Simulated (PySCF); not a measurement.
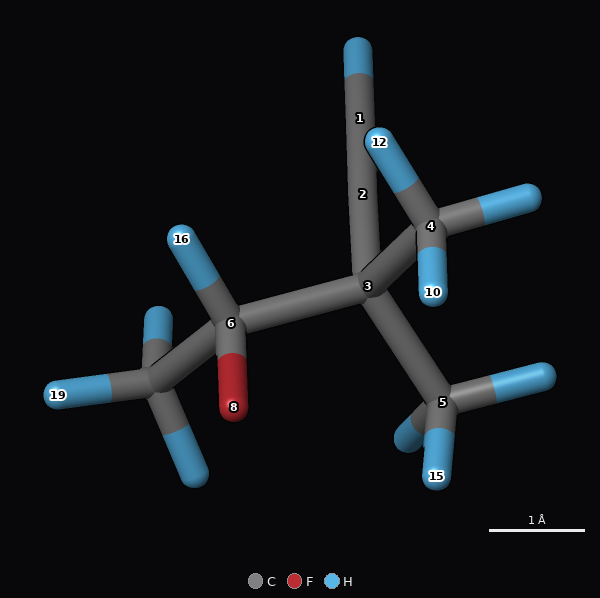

*The structure as given in the input (stick view, seen at a tilt; atoms are numbered from 1 in the order of the input).*

Bond lengths as drawn: C–C 1.20 to 1.55 Å, C–F 1.39 Å and C–H 1.05 to 1.10 Å.

**Excited-state calculation, with input and output: C₇H₁₁F**

System: C₇H₁₁F.
Method: TDA OLYP/def2-SVPD, vertical, gas phase, core orbitals frozen in the response (PySCF 2.14.0).

The geometry comes from this level: GFN2-xTB. It belongs to a series of runs on one base structure; here: OLYP/def2-SVPD; 6 states, TDA; grid level 1.

**The input**
```
{"job": {"kind": "uv", "xc": "OLYP", "basis": "def2-SVPD", "nstates": 6, "ntriplets": 5, "tda": true, "grid": 1}, "charge": 0, "multiplicity": 1}
C     -0.540685     2.600293     0.165275
C     -0.497005     1.408990     0.061193
C     -0.466289    -0.041557    -0.064979
C     -1.584274    -0.480690    -1.021517
C     -0.675224    -0.682962     1.312245
C      0.900036    -0.444906    -0.667223
C      2.102439    -0.038000     0.170259
F      0.925307    -1.820287    -0.834353
H     -0.575721     3.644852     0.257249
H     -1.558963    -1.560474    -1.148087
H     -2.554300    -0.194720    -0.621726
H     -1.460284    -0.010710    -1.995334
H     -1.689724    -0.495076     1.656031
H      0.013883    -0.270298     2.044919
H     -0.522326    -1.757550     1.243747
H      0.982603    -0.024317    -1.679194
H      2.055189     1.026290     0.382151
H      2.116375    -0.593544     1.103924
H      3.019160    -0.256084    -0.372041
```

The first line tells a small driver script what to run in PySCF; the rest is the geometry in Å.

Launch command:
```bash
OMP_NUM_THREADS=1 python <driver script> task.json out
```

**The program's output**
```
final grid: 68752 points
cycle   1  E = -372.6193673949  dE =  5.556e-01  |g| = 7.080e-01  |ddm| = 2.864e+01
cycle   2  E = -372.4761171560  dE =  1.433e-01  |g| = 1.083e+00  |ddm| = 7.495e+00
cycle   3  E = -372.7381634180  dE = -2.620e-01  |g| = 1.645e-01  |ddm| = 3.135e+00
cycle   4  E = -372.7426554173  dE = -4.492e-03  |g| = 6.307e-02  |ddm| = 7.664e-01
cycle   5  E = -372.7431293624  dE = -4.739e-04  |g| = 4.354e-02  |ddm| = 1.933e-01
cycle   6  E = -372.7436018206  dE = -4.725e-04  |g| = 7.286e-03  |ddm| = 1.123e-01
cycle   7  E = -372.7436135345  dE = -1.171e-05  |g| = 1.896e-03  |ddm| = 3.158e-02
cycle   8  E = -372.7436144531  dE = -9.187e-07  |g| = 4.561e-04  |ddm| = 1.013e-02
cycle   9  E = -372.7436145036  dE = -5.046e-08  |g| = 1.343e-04  |ddm| = 2.137e-03
cycle  10  E = -372.7436145080  dE = -4.359e-09  |g| = 4.141e-05  |ddm| = 8.813e-04
cycle  11  E = -372.7436145084  dE = -3.987e-10  |g| = 1.323e-05  |ddm| = 1.854e-04
converged SCF energy = -372.7436145084

Static polarisability (au): isotropic 83.809, principal 74.132 81.603 95.691

Singlet excitations
state   eV       nm        f      main configurations
  1   6.3067    196.6   0.01772   H->L 0.86, H-1->L 0.11
  2   6.3656    194.8   0.02725   H-1->L 0.86, H->L 0.10
  3   6.7170    184.6   0.00757   H->L+1 0.41, H-1->L+1 0.36, H->L+2 0.19
  4   6.8370    181.3   0.01295   H-1->L+1 0.45, H->L+2 0.36, H->L+1 0.09
  5   6.8476    181.1   0.00341   H-1->L+2 0.49, H->L+2 0.26, H->L+1 0.22
  6   7.0432    176.0   0.00595   H->L+3 0.93

Triplet excitations (Tamm-Dancoff, eV): 5.5184 6.0359 6.0603 6.3394 6.3856
```

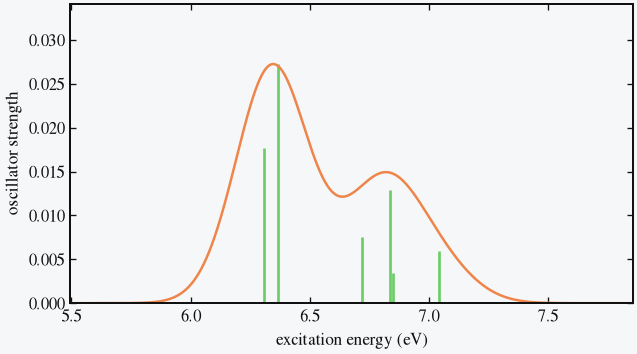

*Computed excitations as sticks (degenerate states added up, dark ones marked on the axis), with a Gaussian envelope of 0.35 eV full width at half maximum, scaled to the tallest.*

Of the 6 states the lowest lies at 6.31 eV (f = 0.018); the strongest line is at 6.37 eV, or 195 nm (f = 0.027).

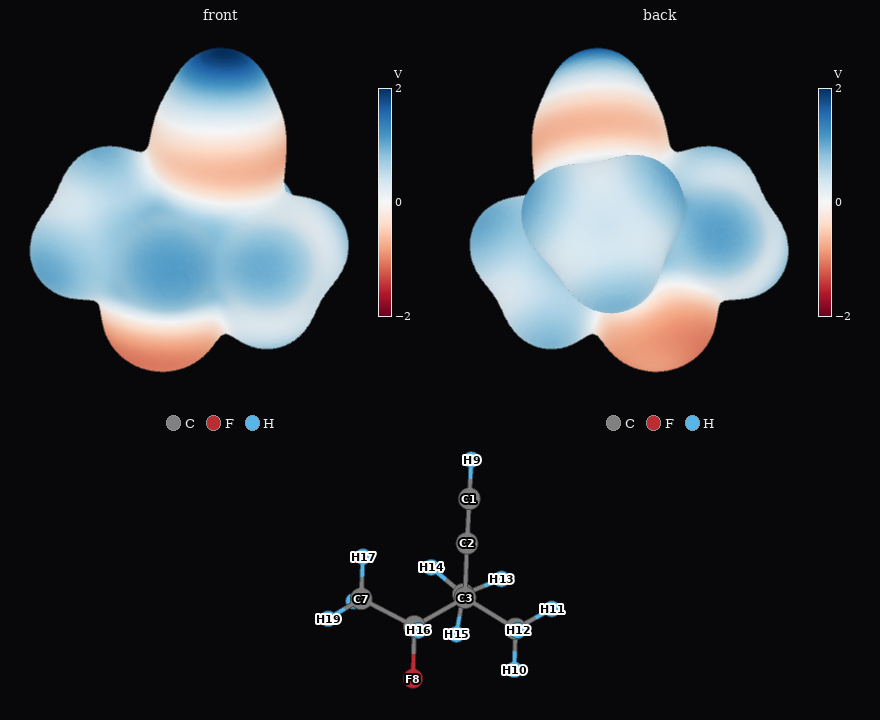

*The molecular electrostatic potential painted on the density surface at 0.004 e/bohr³, seen at a tilt and from behind; the colour scale runs from red (negative) to blue (positive). The bare structure is drawn below in the same view.*

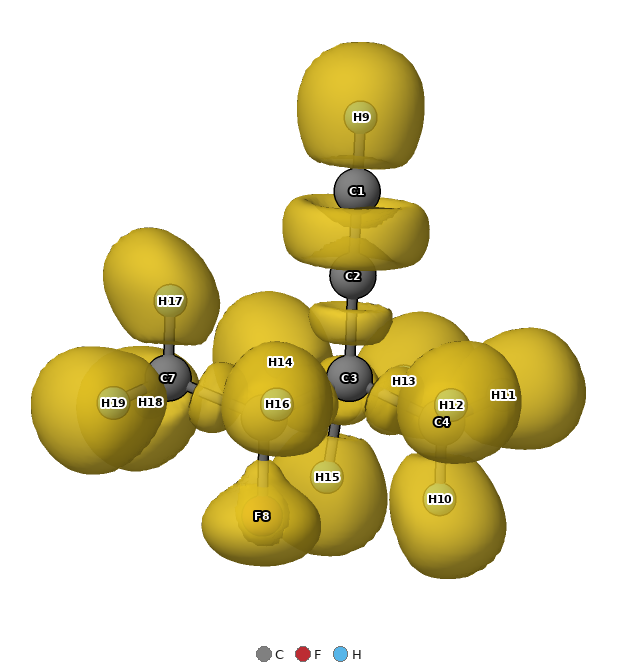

*Isosurface of the ELF at 0.75 (yellow), seen face on. Core shells and regions of very low density are left out.*

Along the contacts the grid gives the following. C–C (1.20 Å): the ELF peaks at about 0.85 between the atoms; a double or triple bond. C–F (1.39 Å): the ELF peaks at about 0.85 between the atoms, which marks a shared but strongly polarised pair.

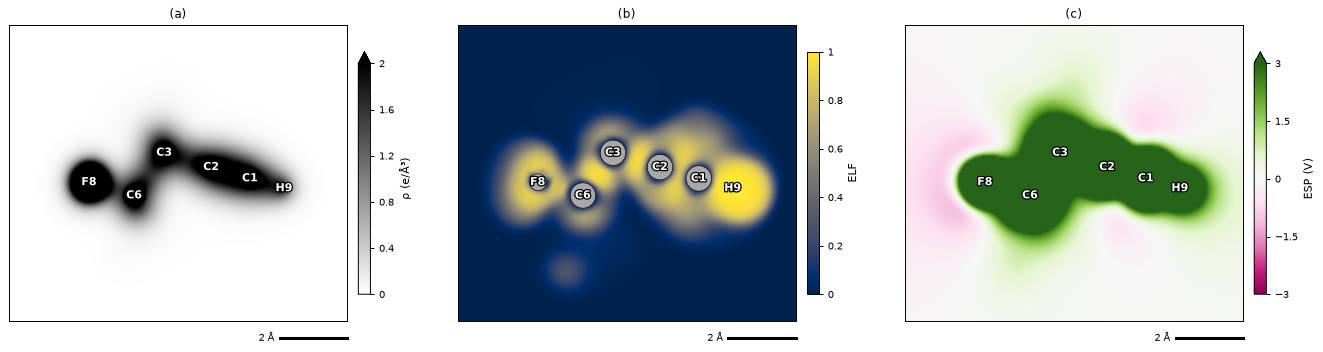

*(a) electron density; (b) ELF; (c) electrostatic potential on the plane of atoms C3, C6 and F8. Grey discs, where drawn, cover atomic cores.*

The section cuts through C, F and H sites. C–C (1.20 Å): ρ is about 2.7 e/Å³ halfway; the ELF peaks at about 0.85 between the atoms; a multiple bond by its length, whose ELF region spreads away from the axis. C–H (1.05 Å): ρ at the midpoint is about 2.1 e/Å³; the ELF climbs to about 1 towards the hydrogen, as it does in any bond to H; a covalent bond by its length.

**Summary**

```csv
quantity,value
outcome,converged
total energy,−372.743615 hartree
HOMO,−6.50 eV
LUMO,−0.25 eV
dipole moment,1.10 D
mean polarisability,83.81 a.u.
lowest singlet excitation,6.31 eV
hardware,"1 CPU thread, shared host"
wall time,45 s
peak memory,0.81 GiB
```

**Notes**

Settings chosen away from the usual ones: OLYP/def2-SVPD; 6 states, TDA; grid level 1.

Hardware used: one thread of Arm Neoverse V2. The machine was shared with other jobs.
